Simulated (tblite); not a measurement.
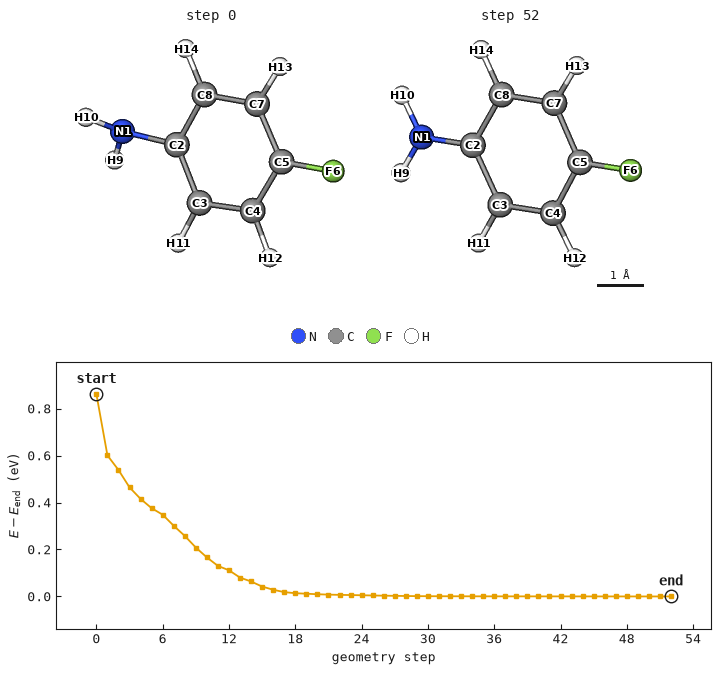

First and last geometry of a relaxation of C₆H₆FN (charge +1, multiplicity 2), with the history of the run. The picture is a ball-and-stick view, seen at a tilt.

The calculation used GFN2-xTB geometry optimisation, gas phase in tblite 0.8.0. 

**What do the curves and the structures tell?**

It converged. After 52 geometry steps the energy has fallen by 0.862 eV. H10 moves most after the best rigid fit: 0.82 Å. Largest moves by element: H 0.82 Å, N 0.15 Å, C 0.09 Å, F 0.08 Å. Near-neighbour distances that change, for instance: N1–C2 1.431 → 1.326 Å, C2–C3 1.367 → 1.429 Å, C2–C8 1.389 → 1.429 Å, C5–F6 1.351 → 1.311 Å. Among the angles between lasting bonds that change: C2–N1–H9 115.0° → 121.1°, C3–C4–H12 116.4° → 121.8°, N1–C2–C8 115.6° → 120.5°. The run took 0.27 s on 1 thread of Arm Neoverse V1, on a shared host.
